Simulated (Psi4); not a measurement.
# UB3LYP/6-31G(d) (Cartesian functions) run of C2HF2Ge (SMILES C#[C][Ge]([F])[F])

What is the vertical ionisation energy of C2HF2Ge at UB3LYP/6-31G* (Cartesian functions)? 

Program for the calculation: Psi4 1.11.

1 further run of the same task is left out (it didn't finish). Runs told in other sessions of the task aren't counted.

**1. The system as given**

C2HF2Ge: 6 atoms, total charge 0, spin state doublet. SMILES: `C#[C][Ge]([F])[F]`. Geometry: relaxed at PBE0-D4/def2-TZVP.

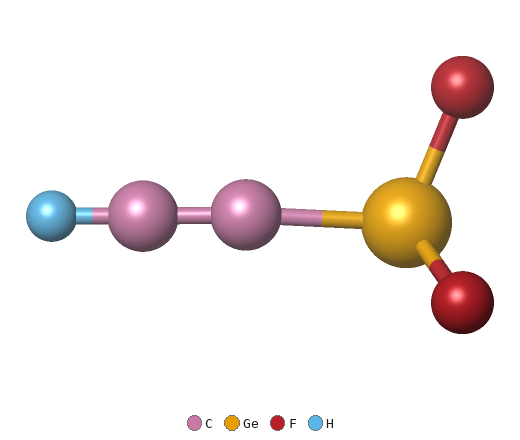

Viewed from a chosen angle; carbon pink, germanium amber, fluorine red, hydrogen blue.

**2. A single-point energy at UB3LYP/6-31G(d) (Cartesian functions)**

run.py

```python
import psi4

psi4.set_memory(2200000000)
psi4.set_num_threads(1)
psi4.core.set_output_file('c2hf2ge.out', False)

geom = psi4.geometry("""
0 2
C     -0.35923694     0.97963402     3.19911736
C     -0.24831001     0.38588207     1.00212176
Ge    -0.54726469    -0.26399474    -2.50029664
F     -0.52269825    -3.49712717    -2.95761036
F      2.15976799     0.80143285    -3.98392062
H     -0.40288961     1.47341946     5.15328314
units au
symmetry c1
""")

options = {'reference': 'uks', 'puream': False, 'e_convergence': 1e-09, 'd_convergence': 1e-08, 'scf_type': 'pk', 'dft_radial_points': 99, 'dft_spherical_points': 590, 'maxiter': 100}
psi4.set_options(options)

energy_value, wavefunction = psi4.energy("b3lyp/6-31G*", molecule=geom, return_wfn=True)
psi4.oeprop(wavefunction, "LOWDIN_CHARGES", "WIBERG_LOWDIN_INDICES", "DIPOLE")
print(f'b3lyp/6-31G* energy: {energy_value:.10f} Eh')
for k, v in sorted(psi4.core.scalar_variables().items()):
    print(f'{k:45s} {v:18.10f}')
```

Command:

```bash
$ python run.py
```

c2hf2ge.out:

```text
[...]
  Running in c1 symmetry.
[...]
  Nuclear repulsion =  338.439494839305553
[...]
  Multiplicity = 2
[...]
  Nalpha       = 32
  Nbeta        = 31
[...]
    Number of basis functions: 97
[...]
   @UKS iter   1: -2351.77715527943019   -2.38343e+00   3.01824e-02 ADIIS/DIIS
[...]
   @UKS iter  17: -2353.21888285712112   -2.72848e-12   5.30724e-09 DIIS
[...]
   @S^2 Observed:                7.519243876E-01
[...]
    Orbital Energies [Eh]
    ---------------------
    Alpha Occupied:
       1A   -398.817285     2A    -49.869764     3A    -44.395496
       4A    -44.394327     5A    -44.393982     6A    -24.689388
       7A    -24.689360     8A    -10.228150     9A    -10.212724
      10A     -6.299575    11A     -4.471543    12A     -4.470057
      13A     -4.468287    14A     -1.291106    15A     -1.282249
      16A     -1.273519    17A     -1.271810    18A     -1.271431
      19A     -1.162839    20A     -1.138490    21A     -0.776136
      22A     -0.608172    23A     -0.553292    24A     -0.469916
      25A     -0.465803    26A     -0.432986    27A     -0.406684
      28A     -0.403152    29A     -0.396298    30A     -0.322793
      31A     -0.316207    32A     -0.258748
[...]
  @UKS Final Energy: -2353.21888285712112
   => Energetics <=
    Nuclear Repulsion Energy =            338.4394948393055529
    One-Electron Energy =               -3949.3965669530853120
    Two-Electron Energy =                1347.3118808697445274
    DFT Exchange-Correlation Energy =     -89.5736916130854723
    Empirical Dispersion Energy =           0.0000000000000000
    VV10 Nonlocal Energy =                  0.0000000000000000
    Total Energy =                      -2353.2188828571206614
  UHF NO Occupations:
  HONO-2 :   30  A 1.9998625
  HONO-1 :   31  A 1.9994658
[...]
 Multipole Moments:
 ------------------------------------------------------------------------------------
     Multipole            Electronic (a.u.)      Nuclear  (a.u.)        Total (a.u.)
 ------------------------------------------------------------------------------------
 L = 1.  Multiply by 2.5417464519 to convert [e a0] to [Debye]
 Dipole X            :         -1.6121889            1.0174442           -0.5947448
 Dipole Y            :         -0.7104441            1.2773611            0.5669169
 Dipole Z            :         -7.1867598            8.0078096            0.8210498
 Magnitude           :                                                    1.1615674
[...]
```

The script printed:

```text
b3lyp/6-31G* energy: -2353.2188828571 Eh
CURRENT ENERGY                                  -2353.2188828571
CURRENT REFERENCE ENERGY                        -2353.2188828571
DD SOLVATION ENERGY                                 0.0000000000
DFT FUNCTIONAL TOTAL ENERGY                     -2353.2188828571
DFT TOTAL ENERGY                                -2353.2188828571
DFT VV10 ENERGY                                     0.0000000000
DFT XC ENERGY                                     -89.5736916131
GRID ELECTRONS ALPHA                               31.9999971841
GRID ELECTRONS BETA                                30.9999971510
GRID ELECTRONS TOTAL                               62.9999943351
NUCLEAR REPULSION ENERGY                          338.4394948393
ONE-ELECTRON ENERGY                             -3949.3965669531
PCM POLARIZATION ENERGY                             0.0000000000
PE ENERGY                                           0.0000000000
SCF ITERATION ENERGY                            -2353.2188828571
SCF ITERATIONS                                     17.0000000000
SCF TOTAL ENERGY                                -2353.2188828571
TWO-ELECTRON ENERGY                              1347.3118808697
XC GRID RADIAL POINTS                              99.0000000000
XC GRID SPHERICAL POINTS                          590.0000000000
XC GRID TOTAL POINTS                           335868.0000000000
```

Run time: 16 s. Hardware: 1 thread of Intel Xeon 6975P-C (Granite Rapids), shared host; peak memory 1 GiB.

**3. The singlet cation: energy and forces at B3LYP/6-31G(d) (Cartesian functions)**

job.dat

```
memory 2200 MB

molecule molecule1 {
  1 1
  C     -0.190100     0.518400     1.692900
  C     -0.131400     0.204200     0.530300
  Ge    -0.289600    -0.139700    -1.323100
  F     -0.276600    -1.850600    -1.565100
  F      1.142900     0.424100    -2.108200
  H     -0.213200     0.779700     2.727000
  symmetry c1
  no_reorient
  no_com
}

set {
  basis                6-31G*
  puream               false
  e_convergence        1e-09
  d_convergence        1e-08
  scf_type             pk
  dft_radial_points    99
  dft_spherical_points 590
}

E, wfn = gradient("b3lyp", return_wfn=True)
```

Command:

```bash
$ psi4 -i job.dat -o job.out -n 1
```

job.out:

```text
[...]
  Running in c1 symmetry.
[...]
  Nuclear repulsion =  338.439495053189944
[...]
  Multiplicity = 1
[...]
  Nalpha       = 31
  Nbeta        = 31
[...]
    Number of basis functions: 97
[...]
   @RKS iter   1: -2351.54169600022715   -2.14797e+00   2.96006e-02 ADIIS/DIIS
[...]
   @RKS iter  14: -2352.86425303765009   -4.54747e-13   1.75688e-09 DIIS
[...]
    Orbital Energies [Eh]
    ---------------------
    Doubly Occupied:
       1A   -399.118908     2A    -50.169014     3A    -44.696319
       4A    -44.693266     5A    -44.692788     6A    -24.948274
       7A    -24.948247     8A    -10.474885     9A    -10.459673
      10A     -6.596970    11A     -4.772223    12A     -4.765812
      13A     -4.763884    14A     -1.581577    15A     -1.576923
      16A     -1.571140    17A     -1.567950    18A     -1.565731
      19A     -1.409617    20A     -1.386119    21A     -1.010463
      22A     -0.847040    23A     -0.772228    24A     -0.707355
      25A     -0.703402    26A     -0.670748    27A     -0.643722
      28A     -0.642871    29A     -0.636473    30A     -0.546670
      31A     -0.543140
[...]
  @RKS Final Energy: -2352.86425303765009
   => Energetics <=
    Nuclear Repulsion Energy =            338.4394950531899440
    One-Electron Energy =               -3932.5456786321738036
    Two-Electron Energy =                1330.4906133754423081
    DFT Exchange-Correlation Energy =     -89.2486828341087488
    Empirical Dispersion Energy =           0.0000000000000000
    VV10 Nonlocal Energy =                  0.0000000000000000
    Total Energy =                      -2352.8642530376500872
[...]
 Multipole Moments:
 ------------------------------------------------------------------------------------
     Multipole            Electronic (a.u.)      Nuclear  (a.u.)        Total (a.u.)
 ------------------------------------------------------------------------------------
 L = 1.  Multiply by 2.5417464519 to convert [e a0] to [Debye]
 Dipole X            :          5.5871429           -6.8270136           -1.2398707
 Dipole Y            :         23.6961009          -23.0425645            0.6535364
 Dipole Z            :        111.6555400         -112.1225533           -0.4670133
 Magnitude           :                                                    1.4773255
[...]
  -Total Gradient:
     Atom            X                  Y                   Z
    ------   -----------------  -----------------  -----------------
       1        0.005327874886    -0.009054432693    -0.024000238566
       2        0.017829687695     0.002465638823     0.056905287226
       3       -0.064760798481     0.031405390174    -0.037454944929
       4        0.016268894900    -0.022155722082     0.008172374666
       5        0.028358967252    -0.002837239279     0.003539249193
       6       -0.002892856260     0.000088180236    -0.007187837254
[...]
```

Run time: 14 s. Hardware: 1 thread of Intel Xeon 6975P-C (Granite Rapids), shared host; peak memory 1 GiB.

**4. Outcome**

Level: UB3LYP/6-31G* (Cartesian functions).

| quantity | value |
| --- | --- |
| doublet C2HF2Ge: total energy | -2353.21888 Eh |
| doublet C2HF2Ge: dipole moment | 2.95 D |
| doublet C2HF2Ge: HOMO energy (highest over α and β) | -7.04 eV |
| doublet C2HF2Ge: LUMO energy (lowest over α and β) | -4.24 eV |
| doublet C2HF2Ge: ⟨S²⟩ | 0.752 |
| singlet cation: total energy | -2352.86425 Eh |
| singlet cation: HOMO energy | -14.78 eV |
| singlet cation: LUMO energy | -12.17 eV |
| singlet cation: HOMO–LUMO gap | 2.61 eV |
| singlet cation: largest force on an atom | 4.172 eV/Å |
| vertical ionisation energy (to the singlet cation) | 9.650 eV |

**Reading.** Removing an electron at fixed nuclei costs 9.65 eV (223 kcal/mol). Only the singlet of the ionised species was computed; a triplet could lie lower.
